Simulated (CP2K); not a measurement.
**LiH (SMILES [LiH]) at Pade/SZV-MOLOPT-SR-GTH (core potential)**

Aim: the energy change on altering one bond length of LiH at Pade/SZV-MOLOPT-SR-GTH (core potential), from 2 runs. 

Program for the calculation: CP2K 2026.2.

3 further runs of the same task are left out: 1 that didn't finish, 2 set aside as unsound or not needed.

### 1 Starting point

LiH has 2 atoms, charge 0, and is taken as a singlet. SMILES: `[LiH]`. Geometry: the measured bond length.

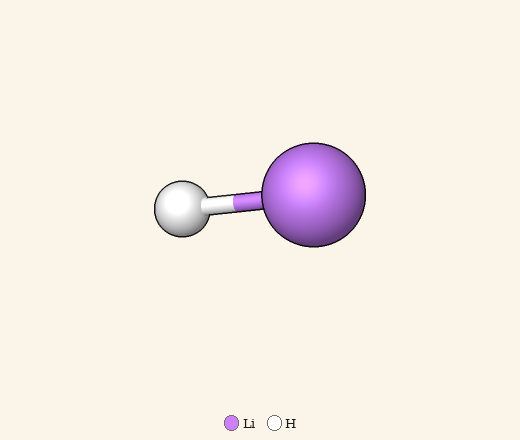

The structure, seen from a chosen angle (lithium purple, hydrogen white).

### 2 A single-point energy at Pade/SZV-MOLOPT-SR-GTH (core potential)

job.inp

```
&GLOBAL
  PROJECT_NAME job
  RUN_TYPE ENERGY
  PRINT_LEVEL MEDIUM
&END GLOBAL
&FORCE_EVAL
  METHOD QUICKSTEP
  &DFT
    BASIS_SET_FILE_NAME BASIS_MOLOPT
    POTENTIAL_FILE_NAME GTH_POTENTIALS
    CHARGE 0
    MULTIPLICITY 1
    &QS
      METHOD GPW
      EPS_DEFAULT 1.0E-10
    &END QS
    &MGRID
      CUTOFF 400
      REL_CUTOFF 50
      NGRIDS 4
    &END MGRID
    &POISSON
      PERIODIC NONE
      POISSON_SOLVER MULTIPOLE
    &END POISSON
    &SCF
      SCF_GUESS ATOMIC
      EPS_SCF 1.0E-06
      MAX_SCF 100
      ADDED_MOS 5
      &DIAGONALIZATION
        ALGORITHM STANDARD
      &END DIAGONALIZATION
      &MIXING
        METHOD DIRECT_P_MIXING
        ALPHA 0.4
      &END MIXING
    &END SCF
    &XC
      &XC_FUNCTIONAL PADE
      &END XC_FUNCTIONAL
    &END XC
    &PRINT
      &MOMENTS
        PERIODIC F
        REFERENCE COM
        MAX_MOMENT 1
      &END MOMENTS
      &MO ON
        ENERGIES T
        OCCUPATION_NUMBERS T
        NDIGITS 6
        &EACH
          QS_SCF 0
        &END EACH
        ADD_LAST NUMERIC
      &END MO
      &HIRSHFELD OFF
      &END HIRSHFELD
    &END PRINT
  &END DFT
  &SUBSYS
    &CELL
      ABC [angstrom] 9.4 9.4 11
      PERIODIC NONE
    &END CELL
    &COORD
      Li     0.000000     0.000000     0.000000
      H      0.000000     0.000000     1.595700
    &END COORD
    &TOPOLOGY
      &CENTER_COORDINATES
      &END CENTER_COORDINATES
    &END TOPOLOGY
    &KIND Li
      BASIS_SET SZV-MOLOPT-SR-GTH-q3
      POTENTIAL GTH-PADE-q3
    &END KIND
    &KIND H
      BASIS_SET SZV-MOLOPT-SR-GTH-q1
      POTENTIAL GTH-PADE-q1
    &END KIND
  &END SUBSYS
&END FORCE_EVAL
```

Started as:

```bash
$ OMP_NUM_THREADS=1 cp2k.psmp -i job.inp -o job.out
```

The program printed, cut to the lines that bear on the results:

```text
CP2K| version string:                                       CP2K version 2026.2
[...]
 GLOBAL| Method name                                                        CP2K
[...]
 GLOBAL| Run type                                                         ENERGY
[...]
 *** WARNING in qs_environment.F:2210 :: More added MOs requested than     ***
 *** available. The full set of unoccupied MOs will be used. Use           ***
 *** 'ADDED_MOS -1' to always use all available MOs and to get rid of this ***
[...]
 DFT| Spin restricted Kohn-Sham (RKS) calculation                            RKS
 DFT| Multiplicity                                                             1
[...]
 DFT| Charge                                                                   0
[...]
 FUNCTIONAL| PADE:
 QS| Method:                                                                 GPW
[...]
 QS| Density cutoff [a.u.]:                                                200.0
[...]
 QS| Relative density cutoff [a.u.]:                                        25.0
[...]
                             - Atoms:                                          2
[...]
                             - Spherical basis functions:                      3
[...]
 Number of electrons:                                                          4
[...]
     1 P_Mix/Diag. 0.40E+00    0.3     0.69656462        -7.7036780360 -7.70E+00
[...]
    10 DIIS/Diag.  0.30E-07    0.4     0.00000003        -7.8206825214 -2.69E-12
  *** SCF run converged in    10 steps ***
[...]
  Overlap energy of the core charge distribution:               0.00000000001547
  Self energy of the core charge distribution:                 -7.75760677378165
  Core Hamiltonian energy:                                      0.85641389101106
  Hartree energy:                                               1.08480928424715
  Exchange-correlation energy:                                 -2.00429892286577
  Total energy:                                                -7.82068252137374
[...]
                     Mulliken Population Analysis
 #  Atom  Element  Kind  Atomic population                           Net charge
       1     Li       1          2.964896                              0.035104
       2     H        2          1.035104                             -0.035104
 # Total charge                              4.000000                  0.000000
[...]
  Dipole moment [Debye]
    X= -0.0000000E+00 Y= -0.0000000E+00 Z= -0.1682405E+01  Total=      1.6824055
 ENERGY| Total FORCE_EVAL ( QS ) energy [hartree]             -7.820682521373744
[...]
```

Run time: 5.1 s. Hardware: 1 thread of Arm Neoverse V1, shared host; peak memory 0.74 GiB.

### 3 The distorted shape

molecule.inp

```
&GLOBAL
  PROJECT_NAME molecule
  RUN_TYPE ENERGY
  PRINT_LEVEL MEDIUM
&END GLOBAL
&FORCE_EVAL
  METHOD Quickstep
  &DFT
    BASIS_SET_FILE_NAME BASIS_MOLOPT
    POTENTIAL_FILE_NAME GTH_POTENTIALS
    &QS
      METHOD GPW
      EPS_DEFAULT 1.0E-10
    &END QS
    # plane-wave cutoff in Ry
    &MGRID
      CUTOFF 400
      REL_CUTOFF 50
      NGRIDS 4
    &END MGRID
    &POISSON
      PERIODIC NONE
      POISSON_SOLVER MULTIPOLE
    &END POISSON
    # SCF settings
    &SCF
      SCF_GUESS ATOMIC
      EPS_SCF 1.0E-06
      MAX_SCF 150
      ADDED_MOS 5
      &DIAGONALIZATION
        ALGORITHM STANDARD
      &END DIAGONALIZATION
      &MIXING
        METHOD BROYDEN_MIXING
        ALPHA 0.3
        NBUFFER 8
      &END MIXING
    &END SCF
    # functional
    &XC
      &XC_FUNCTIONAL PADE
      &END XC_FUNCTIONAL
    &END XC
    # extra output
    &PRINT
      &MOMENTS
        PERIODIC F
        REFERENCE COM
        MAX_MOMENT 1
      &END MOMENTS
      &MO ON
        ENERGIES T
        OCCUPATION_NUMBERS T
        NDIGITS 6
        &EACH
          QS_SCF 0
        &END EACH
        ADD_LAST NUMERIC
      &END MO
      &HIRSHFELD OFF
      &END HIRSHFELD
    &END PRINT
  &END DFT
  # structure
  &SUBSYS
    # vacuum box
    &CELL
      ABC 9.4 9.4 12.3
      PERIODIC NONE
    &END CELL
    &COORD
      Li     0.000000     0.000000    -1.276600
      H      0.000000     0.000000     1.595700
    &END COORD
    &TOPOLOGY
      &CENTER_COORDINATES
      &END CENTER_COORDINATES
    &END TOPOLOGY
    &KIND Li
      BASIS_SET SZV-MOLOPT-SR-GTH-q3
      POTENTIAL GTH-PADE-q3
    &END KIND
    &KIND H
      BASIS_SET SZV-MOLOPT-SR-GTH-q1
      POTENTIAL GTH-PADE-q1
    &END KIND
  &END SUBSYS
&END FORCE_EVAL
```

Started as:

```bash
$ OMP_NUM_THREADS=1 cp2k.psmp -i molecule.inp -o molecule.out
```

The program printed, cut to the lines that bear on the results:

```text
CP2K| version string:                                       CP2K version 2026.2
[...]
 GLOBAL| Method name                                                        CP2K
[...]
 GLOBAL| Run type                                                         ENERGY
[...]
 DFT| Spin restricted Kohn-Sham (RKS) calculation                            RKS
 DFT| Multiplicity                                                             1
[...]
 DFT| Charge                                                                   0
[...]
 FUNCTIONAL| PADE:
 QS| Method:                                                                 GPW
[...]
 QS| Density cutoff [a.u.]:                                                200.0
[...]
 QS| Relative density cutoff [a.u.]:                                        25.0
[...]
                             - Atoms:                                          2
[...]
                             - Spherical basis functions:                      3
[...]
 Number of electrons:                                                          4
[...]
     1 NoMix/Diag. 0.30E+00    0.4     0.83037413        -7.6761778733 -7.68E+00
[...]
    14 Broy./Diag. 0.30E+00    0.7     0.00000062        -7.7514490150  8.97E-07
  *** SCF run converged in    14 steps ***
[...]
  Overlap energy of the core charge distribution:               0.00000000000000
  Self energy of the core charge distribution:                 -7.75760677378165
  Core Hamiltonian energy:                                      0.85032072061895
  Hartree energy:                                               1.11129970069385
  Exchange-correlation energy:                                 -1.95546266253487
  Total energy:                                                -7.75144901500372
[...]
                     Mulliken Population Analysis
 #  Atom  Element  Kind  Atomic population                           Net charge
       1     Li       1          3.017331                             -0.017331
       2     H        2          0.982669                              0.017331
 # Total charge                              4.000000                 -0.000000
[...]
  Dipole moment [Debye]
    X= -0.0000000E+00 Y= -0.0000000E+00 Z= -0.8747613E+00  Total=      0.8747613
 ENERGY| Total FORCE_EVAL ( QS ) energy [hartree]             -7.751449015003717
[...]
```

It took 11 s on 1 thread of Arm Neoverse V1, shared host; peak memory 1.5 GiB.

### 4 Results

Level: Pade/SZV-MOLOPT-SR-GTH (core potential).

| quantity | value |
| --- | --- |
| first shape: total energy | -7.82068 Eh |
| first shape: dipole moment | 1.68 D |
| first shape: HOMO energy | -4.73 eV |
| first shape: LUMO energy | 1.05 eV |
| first shape: HOMO–LUMO gap | 5.77 eV |
| distorted shape: total energy | -7.75145 Eh |
| distorted shape: dipole moment | 0.87 D |
| distorted shape: HOMO energy | -3.53 eV |
| distorted shape: LUMO energy | -1.10 eV |
| distorted shape: HOMO–LUMO gap | 2.44 eV |
| energy change with the Li1–H2 bond stretched from 1.596 to 2.872 Å | 1.884 eV |

In words: One bond (distorted shape) is far stretched, which a spin-restricted single reference describes badly; a broken-symmetry solution may lie lower. With the Li1–H2 bond stretched from 1.596 to 2.872 Å the energy rises by 1.88 eV (182 kJ/mol). The first shape isn't relaxed at this level, so the change isn't measured from a minimum. A restricted reference can't describe the breaking bond well at this length. The minimal basis adds a large error of its own.
